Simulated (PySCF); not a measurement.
**Run report: C$_{3}$H$_{12}$Si$_{3}$, spin–spin coupling calculation**

C$_{3}$H$_{12}$Si$_{3}$, SMILES [SiH3][SiH]([SiH3])C1CC1, computed with BHandHLYP/MINI indirect spin-spin coupling, non-relativistic, gas phase (PySCF 2.14.0).

The geometry comes from this level: GFN2-xTB.

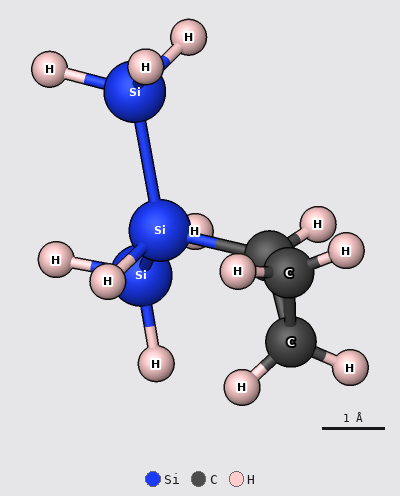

*The structure as given in the input (ball-and-stick view, seen at a tilt).*

## Summary

| quantity | value |
| --- | --- |
| outcome | converged |
| total energy | −984.019687 hartree |
| HOMO | −11.22 eV |
| LUMO | −0.71 eV |
| dipole moment | 1.01 D |
| hardware | 1 CPU thread, shared host |
| wall time | 9.8 s |
| peak memory | 0.64 GiB |

## Remarks

Settings chosen away from the usual ones: BHandHLYP/MINI.

## Input
```
{"job": {"kind": "j", "xc": "BHandHLYP", "basis": "MINI"}, "charge": 0, "multiplicity": 1}
Si     1.230481     2.303168     0.300884
Si     0.490586     0.262487    -0.529280
Si     2.079574    -1.409226    -0.816397
C     -0.882770    -0.393232     0.600937
C     -2.284803     0.125423     0.462540
C     -1.965441    -1.270777     0.042378
H      1.836793     2.163775     1.628774
H      0.194857     3.331592     0.434415
H      2.266562     2.873207    -0.565112
H     -0.196372     0.493719    -1.823261
H      3.144276    -0.967837    -1.722072
H      2.737297    -1.760780     0.446312
H      1.565455    -2.666058    -1.368334
H     -0.580385    -0.629301     1.616212
H     -2.876032     0.274036     1.354678
H     -2.483829     0.854035    -0.309604
H     -2.336446    -2.088281     0.643909
H     -1.948563    -1.489631    -1.015300
```

The first line tells a small driver script what to run in PySCF; the rest is the geometry in Å.

Launch command:
```bash
OMP_NUM_THREADS=1 python <driver script> task.json out
```

## Log
```
coarse grid: 15576 points
cycle   1  E = -983.9709209419  dE =  2.711e-01  |g| = 1.544e-01  |ddm| = 5.912e+00
cycle   2  E = -983.9822741015  dE = -1.135e-02  |g| = 6.537e-02  |ddm| = 5.628e-01
cycle   3  E = -983.9838355061  dE = -1.561e-03  |g| = 2.207e-02  |ddm| = 1.726e-01
cycle   4  E = -983.9840038245  dE = -1.683e-04  |g| = 5.036e-03  |ddm| = 4.988e-02
cycle   5  E = -983.9840137077  dE = -9.883e-06  |g| = 6.740e-04  |ddm| = 1.158e-02
final grid: 133872 points
cycle   6  E = -984.0196872649  dE = -1.797e-06  |g| = 4.739e-04  |ddm| = 5.082e-03
cycle   7  E = -984.0196873217  dE = -5.674e-08  |g| = 3.420e-04  |ddm| = 1.610e-03
cycle   8  E = -984.0196873605  dE = -3.882e-08  |g| = 3.528e-05  |ddm| = 6.285e-04
cycle   9  E = -984.0196873610  dE = -5.739e-10  |g| = 1.008e-05  |ddm| = 1.133e-04
converged SCF energy = -984.0196873610

Indirect spin-spin couplings (Hz)
  i      j    bonds     total        FC       PSO       DSO        SD
  0 Si   1 Si   1     33.285    33.976    -2.473     0.044     1.737
  0 Si   2 Si   2     -0.081    -0.004     0.038    -0.010    -0.105
  0 Si   3 C    2      0.037     0.039    -0.022    -0.010     0.031
  0 Si   4 C    3     -0.139    -0.158     0.003     0.002     0.014
  0 Si   5 C    3     -2.666    -2.729     0.003     0.038     0.022
  0 Si   6 H    1   -123.029  -123.872     1.204    -0.283    -0.077
  0 Si   7 H    1   -129.323  -130.190     1.221    -0.279    -0.075
  0 Si   8 H    1   -121.259  -122.102     1.199    -0.277    -0.078
  0 Si   9 H    2      0.729     0.633     0.059     0.076    -0.039
  0 Si  10 H    3      0.580     0.530     0.002     0.020     0.028
  0 Si  11 H    3      0.536     0.484    -0.001     0.026     0.027
  0 Si  12 H    3     -6.325    -6.520    -0.002     0.201    -0.004
  0 Si  13 H    3     -0.006    -0.040     0.006    -0.007     0.035
  0 Si  16 H    4     -0.286    -0.439    -0.020     0.166     0.007
  0 Si  17 H    4      0.157     0.041    -0.003     0.140    -0.020
  1 Si   2 Si   1     33.281    33.972    -2.472     0.044     1.737
  1 Si   3 C    1    -34.332   -35.041     2.027    -0.130    -1.189
  1 Si   4 C    2      2.444     2.255     0.198    -0.003    -0.006
  1 Si   5 C    2      2.444     2.254     0.199    -0.003    -0.007
  1 Si   6 H    2      0.351     0.250     0.077     0.075    -0.052
  1 Si   7 H    2      0.014    -0.078     0.032     0.102    -0.041
  1 Si   8 H    2     -1.034    -1.120     0.070     0.068    -0.052
  1 Si   9 H    1   -127.017  -127.766     1.348    -0.473    -0.126
  1 Si  10 H    2     -1.029    -1.115     0.070     0.068    -0.052
  1 Si  11 H    2      0.351     0.250     0.077     0.075    -0.051
  1 Si  12 H    2     -0.003    -0.095     0.031     0.101    -0.040
  1 Si  13 H    2      3.977     3.774     0.286     0.034    -0.117
  1 Si  14 H    3     -1.998    -2.176    -0.004     0.209    -0.028
  1 Si  15 H    3     -2.350    -2.360     0.066    -0.099     0.044
  1 Si  16 H    3     -1.999    -2.177    -0.004     0.209    -0.028
  1 Si  17 H    3     -2.346    -2.357     0.066    -0.098     0.044
  2 Si   3 C    2      0.035     0.036    -0.022    -0.010     0.031
  2 Si   4 C    3     -2.671    -2.734     0.003     0.038     0.023
  2 Si   5 C    3     -0.139    -0.158     0.003     0.002     0.014
  2 Si   6 H    3      0.536     0.483    -0.001     0.026     0.027
  2 Si   7 H    3     -6.335    -6.530    -0.002     0.201    -0.004
  2 Si   8 H    3      0.583     0.533     0.002     0.019     0.028
  2 Si   9 H    2      0.741     0.646     0.059     0.075    -0.039
  2 Si  10 H    1   -121.193  -122.036     1.198    -0.277    -0.078
  2 Si  11 H    1   -122.980  -123.823     1.203    -0.283    -0.077
  2 Si  12 H    1   -129.329  -130.195     1.220    -0.279    -0.075
  2 Si  13 H    3     -0.006    -0.040     0.006    -0.007     0.035
  2 Si  14 H    4     -0.286    -0.439    -0.020     0.167     0.007
  2 Si  15 H    4      0.155     0.039    -0.003     0.140    -0.020
  3 C    4 C    1     13.363    13.786    -0.659     0.236         -
  3 C    5 C    1     13.393    13.817    -0.659     0.236         -
  3 C    6 H    3     -0.178    -0.280     0.045     0.057         -
  3 C    7 H    3     -0.095    -0.162     0.029     0.037         -
  3 C    8 H    3      5.197     5.416     0.044    -0.263         -
  3 C    9 H    2     -2.129    -2.224     0.066     0.029         -
  3 C   10 H    3      5.202     5.421     0.044    -0.263         -
  3 C   11 H    3     -0.179    -0.281     0.045     0.057         -
  3 C   12 H    3     -0.092    -0.160     0.029     0.038         -
  3 C   13 H    1     88.995    87.876    -0.185     1.304         -
  3 C   14 H    2     -3.044    -2.810    -0.033    -0.200         -
  3 C   15 H    2     -2.277    -2.095    -0.033    -0.150         -
  3 C   16 H    2     -3.041    -2.808    -0.033    -0.200         -
  3 C   17 H    2     -2.274    -2.091    -0.033    -0.150         -
  4 C    5 C    1     14.070    14.513    -0.647     0.204         -
  4 C    8 H    4     -0.252    -0.065     0.015    -0.202         -
  4 C    9 H    3      1.003     0.901    -0.010     0.111         -
  4 C   10 H    4      0.586     0.807     0.012    -0.234         -
  4 C   11 H    4     -0.286    -0.110    -0.000    -0.176         -
  4 C   12 H    4     -0.307    -0.156    -0.008    -0.143         -
  4 C   13 H    2     -3.236    -3.073     0.003    -0.167         -
  4 C   14 H    1     91.074    90.026     0.013     1.036         -
  4 C   15 H    1     91.095    90.021    -0.008     1.082         -
  4 C   16 H    2     -2.989    -2.700    -0.004    -0.285         -
  4 C   17 H    2     -3.027    -2.771    -0.007    -0.249         -
  5 C    6 H    4     -0.287    -0.111    -0.000    -0.175         -
  5 C    7 H    4     -0.306    -0.155    -0.008    -0.143         -
  5 C    8 H    4      0.585     0.806     0.012    -0.234         -
  5 C    9 H    3      1.002     0.900    -0.009     0.111         -
  5 C   10 H    4     -0.252    -0.066     0.015    -0.202         -
  5 C   13 H    2     -3.235    -3.072     0.004    -0.167         -
  5 C   14 H    2     -2.982    -2.692    -0.004    -0.286         -
  5 C   15 H    2     -3.019    -2.762    -0.007    -0.250         -
  5 C   16 H    1     91.104    90.056     0.012     1.035         -
  5 C   17 H    1     91.109    90.036    -0.008     1.082         -
  6 H    7 H    2     -6.274    -4.943     0.075    -1.406         -
  6 H    8 H    2     -7.535    -6.191     0.086    -1.430         -
  6 H    9 H    3      8.579    10.118     0.124    -1.663         -
  6 H   10 H    4     -0.160     0.098     0.017    -0.275         -
  6 H   11 H    4      0.325    -0.045    -0.056     0.426         -
  6 H   12 H    4     -1.134    -0.348     0.073    -0.858         -
  6 H   13 H    4      0.486    -0.058    -0.110     0.654         -
  6 H   14 H    5     -0.207     0.003     0.030    -0.241         -
  6 H   15 H    5     -0.497    -0.022     0.047    -0.522         -
  6 H   16 H    5     -0.489    -0.011     0.111    -0.590         -
  6 H   17 H    5     -0.715    -0.018     0.126    -0.823         -
  7 H    8 H    2     -6.616    -5.249     0.085    -1.452         -
  7 H    9 H    3     -0.327    -0.156    -0.021    -0.150         -
  7 H   10 H    4     -1.179    -0.414     0.068    -0.833         -
  7 H   11 H    4     -1.135    -0.349     0.073    -0.859         -
  7 H   12 H    4      1.489     2.374     0.096    -0.981         -
  7 H   13 H    4     -0.211     0.018     0.022    -0.251         -
  7 H   15 H    5      0.687    -0.012    -0.134     0.833         -
  7 H   16 H    5     -0.606    -0.035     0.147    -0.718         -
  7 H   17 H    5     -0.441    -0.002     0.087    -0.526         -
  8 H    9 H    3     -0.879    -0.653    -0.009    -0.216         -
  8 H   10 H    4      0.403    -0.015    -0.059     0.477         -
  8 H   11 H    4     -0.157     0.099     0.017    -0.273         -
  8 H   12 H    4     -1.181    -0.415     0.068    -0.833         -
  8 H   13 H    4     -1.235    -0.284     0.099    -1.050         -
  8 H   14 H    5     -0.741     0.035     0.105    -0.881         -
  8 H   15 H    5     -0.344     0.151     0.030    -0.525         -
  8 H   16 H    5     -0.472     0.312     0.141    -0.924         -
  8 H   17 H    5     -0.651    -0.037     0.083    -0.697         -
  9 H   10 H    3     -0.874    -0.650    -0.010    -0.215         -
  9 H   11 H    3      8.577    10.116     0.124    -1.663         -
  9 H   12 H    3     -0.328    -0.159    -0.021    -0.149         -
  9 H   13 H    3      5.102     6.781     0.280    -1.959         -
  9 H   14 H    4     -1.054    -0.218     0.226    -1.062         -
  9 H   15 H    4      1.148    -0.151    -0.276     1.574         -
  9 H   16 H    4     -1.053    -0.217     0.226    -1.061         -
  9 H   17 H    4      1.147    -0.150    -0.275     1.573         -
 10 H   11 H    2     -7.556    -6.218     0.086    -1.424         -
 10 H   12 H    2     -6.621    -5.255     0.085    -1.450         -
 10 H   13 H    4     -1.235    -0.284     0.099    -1.051         -
 10 H   14 H    5     -0.472     0.311     0.141    -0.924         -
 10 H   15 H    5     -0.651    -0.038     0.083    -0.697         -
 10 H   16 H    5     -0.741     0.035     0.105    -0.881         -
 10 H   17 H    5     -0.342     0.152     0.030    -0.524         -
 11 H   12 H    2     -6.285    -4.956     0.075    -1.404         -
 11 H   13 H    4      0.484    -0.058    -0.109     0.651         -
 11 H   14 H    5     -0.489    -0.010     0.111    -0.591         -
 11 H   15 H    5     -0.715    -0.018     0.126    -0.824         -
 11 H   16 H    5     -0.209     0.003     0.030    -0.243         -
 11 H   17 H    5     -0.498    -0.022     0.048    -0.524         -
 12 H   13 H    4     -0.209     0.017     0.022    -0.249         -
 12 H   14 H    5     -0.606    -0.034     0.147    -0.718         -
 12 H   15 H    5     -0.441    -0.002     0.088    -0.526         -
 12 H   17 H    5      0.688    -0.011    -0.134     0.833         -
 13 H   14 H    3      4.060     4.089    -0.106     0.077         -
 13 H   15 H    3      1.986     3.854     0.491    -2.359         -
 13 H   16 H    3      4.054     4.084    -0.106     0.076         -
 13 H   17 H    3      1.985     3.853     0.492    -2.359         -
 14 H   15 H    2     -8.241    -6.610     0.649    -2.280         -
 14 H   16 H    3      3.361     3.695    -0.051    -0.283         -
 14 H   17 H    3      0.973     2.965     0.481    -2.472         -
 15 H   16 H    3      0.975     2.966     0.481    -2.472         -
 15 H   17 H    3      3.458     3.590    -0.090    -0.042         -
 16 H   17 H    2     -8.233    -6.600     0.649    -2.282         -
```

Hardware used: one thread of Arm Neoverse V1. The machine was shared with other jobs.
